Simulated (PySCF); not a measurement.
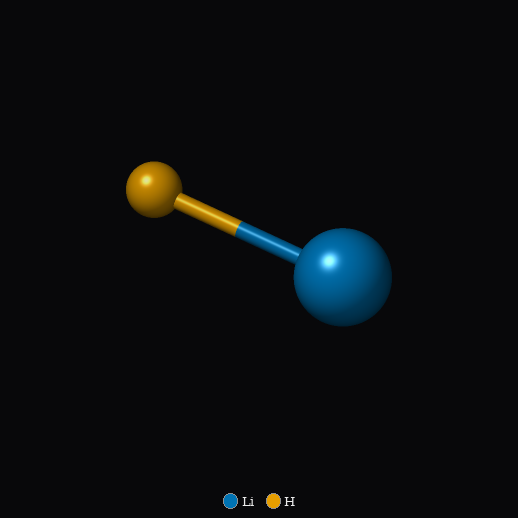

Simulated data, not a measurement (program: PySCF).

Identify the structure.

It has 2 atoms: 1 lithium and 1 hydrogen (LiH). As SMILES it reads `[LiH]`. This geometry has C∞v symmetry.

The PBE0-D3(BJ)/def2-SVP geometry optimisation behind this (2 atoms in its input) took 1 s of wall time on one thread (processor not recorded).
